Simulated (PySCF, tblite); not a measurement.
# C₆H₁₀S: geometry, infrared bands and NMR shifts

Wanted: the infrared bands and NMR shifts of C₆H₁₀S (`CC#CCSCC`), by calculation.

Computed with tblite 0.8.0 and PySCF 2.14.0, with density-fitted response routines of our own, on a single molecule in the gas phase. Atoms count from 0, in the outputs and in this text.

### Step 1. The starting structure

17 atoms, charge 0, multiplicity 1; geometry from: force field or distance geometry start.

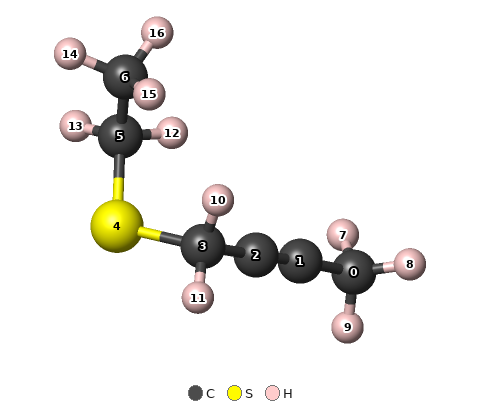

As it starts; carbon dark grey, sulfur yellow, hydrogen pink, atoms numbered.

### Step 2. Geometry optimisation with GFN2-xTB

What the job is given:

```
{"job": {"kind": "relax", "xc": "GFN2-xTB", "basis": "xTB"}, "charge": 0, "multiplicity": 1}
C      3.398300     0.129600    -0.840500
C      2.185000     0.101900     0.021300
C      1.220000     0.053900     0.766500
C      0.040800     0.015900     1.658600
S     -1.061000    -1.272900     1.050400
C     -1.779400    -0.738500    -0.534800
C     -2.741500     0.419300    -0.394100
H      3.116000    -0.069300    -1.875300
H      3.925600     1.102900    -0.781500
H      4.071900    -0.677900    -0.515300
H     -0.502800     0.971200     1.609200
H      0.343900    -0.237600     2.713900
H     -0.933000    -0.345000    -1.159400
H     -2.245200    -1.563500    -1.090000
H     -3.802900     0.032600    -0.370000
H     -2.566000     1.050600     0.502400
H     -2.676800     1.038900    -1.296600
```

The run is started by

```
$ OMP_NUM_THREADS=1 python probes_run.py task.json out
```

The driver reads the jobs from task.json and runs them one after another.

Standard output:

```text
step      E/eV     max force
  0    -574.35529    1.868
  1    -574.52513    2.595
  2    -574.52819    3.611
  3    -574.65734    0.539
  4    -574.68111    0.444
  5    -574.71054    0.556
  6    -574.72112    0.344
  7    -574.72927    0.202
  8    -574.73484    0.287
  9    -574.73991    0.273
 10    -574.74290    0.132
 11    -574.74483    0.112
 12    -574.74666    0.159
 13    -574.74929    0.213
 14    -574.75303    0.189
 15    -574.75734    0.178
 16    -574.76104    0.142
 17    -574.76399    0.157
 18    -574.76663    0.147
 19    -574.76914    0.125
 20    -574.77140    0.105
 21    -574.77329    0.130
 22    -574.77512    0.142
 23    -574.77728    0.123
 24    -574.77963    0.108
 25    -574.78159    0.103
 26    -574.78306    0.112
 27    -574.78436    0.102
 28    -574.78567    0.098
 29    -574.78703    0.123
 30    -574.78852    0.151
 31    -574.79020    0.151
 32    -574.79201    0.109
 33    -574.79370    0.083
 34    -574.79523    0.099
 35    -574.79694    0.139
 36    -574.79905    0.149
 37    -574.80125    0.125
 38    -574.80327    0.124
 39    -574.80413    0.191
 40    -574.80642    0.132
 41    -574.80760    0.088
 42    -574.80904    0.052
 43    -574.80934    0.054
 44    -574.80985    0.046
 45    -574.81022    0.044
 46    -574.81058    0.044
 47    -574.81075    0.032
 48    -574.81086    0.028
 49    -574.81096    0.024
 50    -574.81106    0.027
 51    -574.81113    0.025
 52    -574.81117    0.015
 53    -574.81121    0.016
 54    -574.81127    0.022
 55    -574.81135    0.029
 56    -574.81144    0.029
 57    -574.81152    0.025
 58    -574.81160    0.023
 59    -574.81170    0.022
 60    -574.81179    0.020
 61    -574.81185    0.015
 62    -574.81188    0.013
 63    -574.81191    0.015
 64    -574.81194    0.018
 65    -574.81199    0.021
 66    -574.81203    0.022
 67    -574.81208    0.018
 68    -574.81213    0.020
 69    -574.81219    0.020
 70    -574.81225    0.016
 71    -574.81229    0.017
 72    -574.81234    0.016
 73    -574.81240    0.026
 74    -574.81250    0.030
 75    -574.81260    0.022
 76    -574.81267    0.020
 77    -574.81274    0.023
 78    -574.81282    0.025
 79    -574.81296    0.031
 80    -574.81315    0.032
 81    -574.81334    0.035
 82    -574.81351    0.033
 83    -574.81371    0.036
 84    -574.81396    0.041
 85    -574.81415    0.030
 86    -574.81426    0.025
 87    -574.81432    0.021
 88    -574.81437    0.019
 89    -574.81444    0.020
 90    -574.81452    0.031
 91    -574.81459    0.024
 92    -574.81466    0.022
 93    -574.81478    0.028
 94    -574.81494    0.034
 95    -574.81512    0.027
 96    -574.81523    0.024
 97    -574.81530    0.026
 98    -574.81540    0.036
 99    -574.81557    0.031
100    -574.81591    0.033
101    -574.81621    0.027
102    -574.81637    0.024
103    -574.81644    0.041
104    -574.81653    0.028
105    -574.81669    0.023
106    -574.81697    0.050
107    -574.81713    0.174
108    -574.81738    0.040
109    -574.81751    0.047
110    -574.81760    0.027
111    -574.81764    0.010
```

Relaxation path: (not every step is listed)

| step | energy from step 0 (eV) | largest force (eV/Å) |
| --- | --- | --- |
| 0 | 0.0000 | 1.8679 |
| 1 | -0.1698 | 2.5954 |
| 2 | -0.1729 | 3.6112 |
| 3 | -0.3021 | 0.5387 |
| 4 | -0.3258 | 0.4443 |
| 5 | -0.3553 | 0.5562 |
| 6 | -0.3658 | 0.3445 |
| 7 | -0.3740 | 0.2021 |
| 8 | -0.3795 | 0.2869 |
| 17 | -0.4087 | 0.1566 |
| 26 | -0.4278 | 0.1122 |
| 35 | -0.4416 | 0.1394 |
| 44 | -0.4546 | 0.0461 |
| 53 | -0.4559 | 0.0155 |
| 62 | -0.4566 | 0.0128 |
| 71 | -0.4570 | 0.0173 |
| 80 | -0.4579 | 0.0322 |
| 89 | -0.4592 | 0.0203 |
| 98 | -0.4601 | 0.0360 |
| 106 | -0.4617 | 0.0496 |
| 107 | -0.4618 | 0.1739 |
| 108 | -0.4621 | 0.0401 |
| 109 | -0.4622 | 0.0468 |
| 110 | -0.4623 | 0.0267 |
| 111 | -0.4624 | 0.0102 |

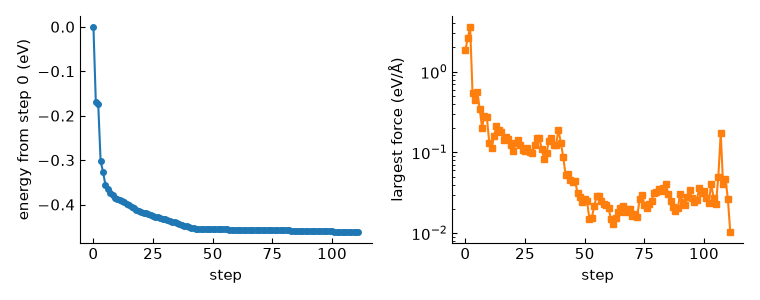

Energy and largest force along the relaxation.

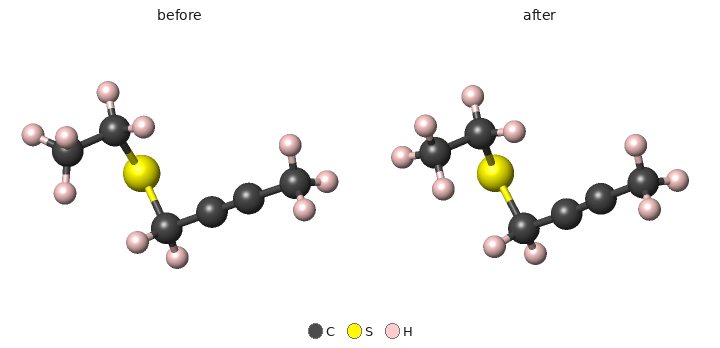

Before and after, at one scale.

Close pairs (by a distance rule), those that changed most:

| bond | before (Å) | after (Å) | change (Å) |
| --- | --- | --- | --- |
| C0–C1 | 1.488 | 1.446 | -0.043 |
| C6–H14 | 1.130 | 1.088 | -0.042 |
| C3–S4 | 1.801 | 1.842 | +0.040 |
| C2–C3 | 1.479 | 1.439 | -0.040 |
| C3–H11 | 1.127 | 1.091 | -0.036 |
| C5–H12 | 1.123 | 1.091 | -0.033 |
| C6–H15 | 1.110 | 1.088 | -0.022 |
| C1–C2 | 1.220 | 1.200 | -0.020 |

The next job starts from the end point, and lists it.

### Step 3. Vibrational analysis with GFN2-xTB

What the job is given:

```
{"job": {"kind": "ir", "xc": "GFN2-xTB", "basis": "xTB"}, "charge": 0, "multiplicity": 1}
C      3.120382     0.186131    -0.861521
C      2.003433     0.087868     0.051456
C      1.106875     0.025590     0.846459
C     -0.028904    -0.098774     1.720757
S     -1.216880    -1.371635     1.120165
C     -1.587363    -0.718852    -0.541502
C     -2.488793     0.500894    -0.508585
H      2.781457     0.025217    -1.884888
H      3.572720     1.175125    -0.791693
H      3.869983    -0.565781    -0.616156
H     -0.565665     0.847388     1.814258
H      0.272197    -0.447337     2.709595
H     -0.631307    -0.504396    -1.020360
H     -2.071488    -1.546850    -1.058116
H     -3.400963     0.283176     0.042795
H     -1.987710     1.342406    -0.034805
H     -2.754971     0.791862    -1.522947
```

Standard output:

```text
mode    cm-1     km/mol
  1     -34.5      0.01
  2      27.3      0.45
  3      81.3      0.49
  4     104.8      2.88
  5     184.2      1.36
  6     229.8      5.60
  7     238.9      2.53
  8     275.5      1.01
  9     298.4      0.27
 10     323.8      1.73
 11     418.1      2.25
 12     668.1      0.86
 13     695.1      5.00
 14     775.6      9.30
 15     793.3      4.48
 16     856.9      7.84
 17    1015.8      5.36
 18    1022.7      4.11
 19    1024.3      8.63
 20    1034.3      8.66
 21    1077.3      1.79
 22    1114.7      2.54
 23    1186.2     21.14
 24    1227.7      1.90
 25    1231.5      8.30
 26    1257.6     17.30
 27    1391.2      2.44
 28    1402.7      2.70
 29    1414.1      3.12
 30    1442.5      1.24
 31    1455.2      5.16
 32    1456.4      5.56
 33    1491.6      4.25
 34    1497.8      1.83
 35    2403.9     13.97
 36    2946.8     14.76
 37    2978.0      1.96
 38    2979.5     12.64
 39    3000.9     23.11
 40    3002.9      3.04
 41    3003.6     27.13
 42    3010.5     27.76
 43    3023.9     38.95
 44    3034.7     28.71
 45    3039.4     14.32
```

Which atoms move in the most intense modes:

| cm⁻¹ | km/mol | atoms |
| --- | --- | --- |
| 1186 | 21.1 | H10 38 %, H11 36 % |
| 1258 | 17.3 | H13 41 %, H12 29 %, C5 19 % |
| 2947 | 14.8 | H10 90 % |
| 3001 | 23.1 | H7 68 %, H8 16 % |
| 3004 | 27.1 | H8 44 %, H9 41 % |
| 3010 | 27.8 | H9 43 %, H8 31 %, H7 24 % |
| 3024 | 39.0 | H16 83 % |
| 3035 | 28.7 | H15 71 %, H14 12 % |

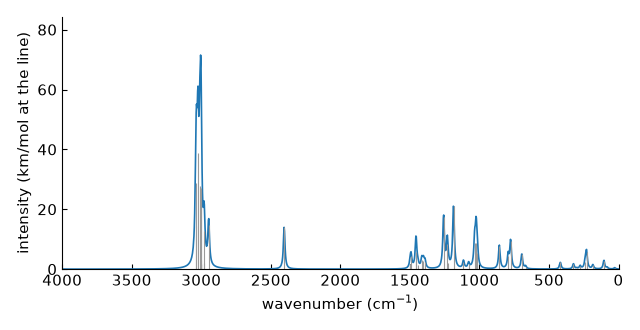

The infrared spectrum from these modes, unscaled. Lines are broadened to a width of 14 cm⁻¹ (Lorentzian).

### Step 4. Shielding tensors: PBE0/pcSseg-1

Settings changed since step 3:

```diff
@@ -1,2 +1,2 @@
-{"job": {"kind": "ir", "xc": "GFN2-xTB", "basis": "xTB"}, "charge": 0, "multiplicity": 1}
+{"job": {"kind": "nmr", "xc": "PBE0", "basis": "pcSseg-1"}, "charge": 0, "multiplicity": 1}
 C      3.120382     0.186131    -0.861521
```

Method: GIAO PBE0/pcSseg-1 NMR shielding, non-relativistic, gas phase.

Standard output:

```text
coarse grid: 14344 points
cycle   1  E = -632.2184794558  dE =  7.082e-01  |g| = 3.962e-01  |ddm| = 4.013e+00
cycle   2  E = -632.2278018177  dE = -9.322e-03  |g| = 3.592e-01  |ddm| = 1.129e+00
cycle   3  E = -632.2613761873  dE = -3.357e-02  |g| = 5.328e-02  |ddm| = 4.974e-01
cycle   4  E = -632.2618297921  dE = -4.536e-04  |g| = 3.482e-02  |ddm| = 9.329e-02
cycle   5  E = -632.2621017414  dE = -2.719e-04  |g| = 1.257e-02  |ddm| = 3.649e-02
cycle   6  E = -632.2621372808  dE = -3.554e-05  |g| = 3.635e-03  |ddm| = 1.323e-02
cycle   7  E = -632.2621403293  dE = -3.049e-06  |g| = 6.741e-04  |ddm| = 3.376e-03
final grid: 132720 points
cycle   8  E = -632.3080289606  dE = -3.383e-05  |g| = 9.104e-03  |ddm| = 4.704e-02
cycle   9  E = -632.3080192576  dE =  9.703e-06  |g| = 1.099e-02  |ddm| = 1.929e-02
cycle  10  E = -632.3080498213  dE = -3.056e-05  |g| = 8.394e-04  |ddm| = 1.124e-02
cycle  11  E = -632.3080499818  dE = -1.605e-07  |g| = 3.320e-04  |ddm| = 1.128e-03
cycle  12  E = -632.3080500031  dE = -2.131e-08  |g| = 1.545e-04  |ddm| = 3.743e-04
cycle  13  E = -632.3080500089  dE = -5.717e-09  |g| = 3.056e-05  |ddm| = 1.364e-04
cycle  14  E = -632.3080500091  dE = -2.254e-10  |g| = 7.373e-06  |ddm| = 3.789e-05
converged SCF energy = -632.3080500091

GIAO shielding tensors (ppm)
atom      isotropic    diamagn.    paramagn.     s11        s22        s33       span
  0 C      182.168     252.244     -70.076    174.836    174.944    196.724     21.888
  1 C       99.467     266.478    -167.011     13.928     24.008    260.465    246.537
  2 C      105.866     264.153    -158.286     11.910     28.466    277.224    265.314
  3 C      164.649     253.382     -88.734    144.029    169.195    180.722     36.693
  4 S      451.371    1057.194    -605.824    362.119    401.707    590.285    228.166
  5 C      157.295     250.830     -93.534    143.035    154.987    173.864     30.828
  6 C      170.720     248.156     -77.436    147.320    176.854    187.985     40.665
  7 H       29.660      31.211      -1.551     24.082     28.745     36.152     12.070
  8 H       29.649      27.625       2.024     24.414     27.705     36.828     12.414
  9 H       29.661      26.712       2.949     24.366     27.734     36.884     12.517
 10 H       28.108      31.333      -3.225     22.379     27.710     34.235     11.856
 11 H       28.786      29.101      -0.315     22.410     27.385     36.563     14.153
 12 H       28.571      33.512      -4.941     23.492     28.308     33.913     10.421
 13 H       29.450      31.183      -1.733     23.397     28.047     36.906     13.510
 14 H       30.667      29.341       1.326     26.304     28.624     37.073     10.769
 15 H       30.351      31.655      -1.304     25.378     30.560     35.115      9.737
 16 H       30.429      29.354       1.075     25.463     27.435     38.389     12.925
```

Wall time 24 s (1 thread of Arm Neoverse V1, shared host); peak memory 0.8 GiB.

The references, computed at this level on geometries of the same kind, shield at (ppm): ¹H TMS 31.72, ¹³C TMS 186.9, ³³S CS2 504. Their shielding less the atom's gives the shift. The references are single molecules in the gas phase. Atoms listed in one row are averaged.

| atoms | environment | σ (ppm) | δ (ppm) | δ scaled to CDCl3 |
| --- | --- | --- | --- | --- |
| C1 | alkyne carbon | 99.5 | 87.5 | 83.4 |
| C2 | alkyne carbon | 105.9 | 81.1 | 77.2 |
| C5 | sp3 CH2 bonded to S | 157.3 | 29.6 | 22.6 |
| C3 | propargylic sp3 CH2 bonded to S | 164.6 | 22.3 | 15.4 |
| C6 | methyl carbon | 170.7 | 16.2 | 13.9 |
| C0 | propargylic methyl carbon | 182.2 | 4.8 | 2.7 |
| H10, H11 | hydrogen on a propargylic sp3 CH2 bonded to S | 28.45 | 3.27 | 3.19 |
| H12, H13 | hydrogen on an sp3 CH2 bonded to S | 29.01 | 2.71 | 2.66 |
| H7, H8, H9 | hydrogen on a propargylic methyl carbon | 29.66 | 2.06 | 2.05 |
| H14, H15, H16 | hydrogen on a methyl carbon | 30.48 | 1.23 | 1.27 |
| S4 | sulfide sulfur | 451 | 52 | – |

The scaled column applies a straight-line fit of computed shieldings to shifts measured in CDCl3, with any fitted terms for Cl, Br or S neighbours (root-mean-square error 0.16 ppm for H, 1.9 ppm for C).

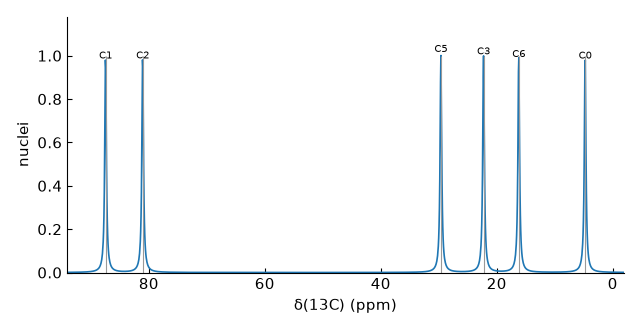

¹³C lines at the computed shifts, without couplings. Lines are broadened to a width of 0.33 ppm (Lorentzian).

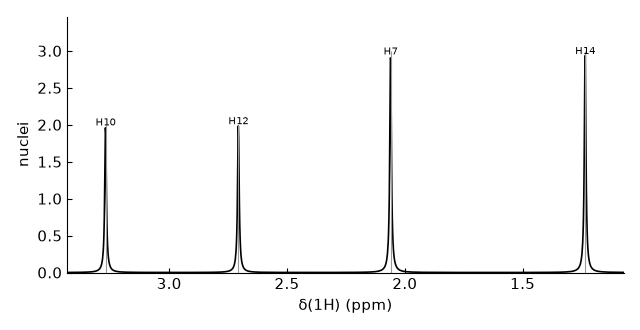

¹H lines at the computed shifts, without couplings. Lines are broadened to a width of 0.01 ppm (Lorentzian).

Charges from the same density, by scheme (e):

| atoms | Mulliken | IAO | Hirshfeld | ESP fit |
| --- | --- | --- | --- | --- |
| C0 | -0.19 | -0.44 | -0.10 | -0.57 |
| C1 | -0.24 | -0.05 | -0.05 | 0.15 |
| C2 | -0.06 | -0.08 | -0.07 | -0.19 |
| C3 | -0.33 | -0.35 | -0.06 | -0.35 |
| S4 | -0.02 | 0.06 | -0.01 | -0.25 |
| C5 | -0.38 | -0.33 | -0.07 | 0.12 |
| C6 | -0.26 | -0.42 | -0.12 | -0.23 |

Mulliken charges:

C0 -0.19; C1 -0.24; C2 -0.06; C3 -0.33; S4 -0.02; C5 -0.38; C6 -0.26; H7 0.14; H8 0.15; H9 0.15; H10 0.18; H11 0.18; H12 0.17; H13 0.15; H14 0.12; H15 0.12; H16 0.12

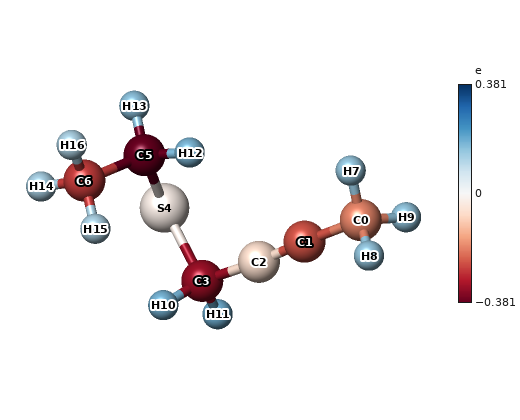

Mulliken charges, as colours on the atoms.

Mayer bond orders: C0–C1 1.22, C1–C2 2.58, C2–C3 1.09, C3–S4 1.03, S4–C5 1.01, C5–C6 1.02.

### Step 5. Results

```
                                 quantity                                  value
strongest single infrared mode (GFN2-xTB)                   3024 cm⁻¹, 39 km/mol
             zero-point energy (GFN2-xTB)                          87.4 kcal/mol
   ¹³C shifts against TMS (PBE0/pcSseg-1)  87.5, 81.1, 29.6, 22.3, 16.2, 4.8 ppm
    ¹H shifts against TMS (PBE0/pcSseg-1)             3.27, 2.71, 2.06, 1.23 ppm
   ³³S shifts against CS2 (PBE0/pcSseg-1)                                 52 ppm
```

What this shows: Relaxing lowered the energy by 0.462 eV in 111 steps; the bonded pair that moved most is C0–C1 (with another pair as far), from 1.488 to 1.446 Å. The lowest mode is imaginary (34i cm⁻¹), so the xTB geometry is not a minimum. The strongest single mode, at 3024 cm⁻¹, moves mainly H16. Unscaled tight-binding wavenumbers are off by several per cent, some by more. Its intensities can rank the bands wrongly. At PBE0/pcSseg-1: Shielding is most anisotropic at C2 (span 265 ppm, paramagnetic term -158 ppm).
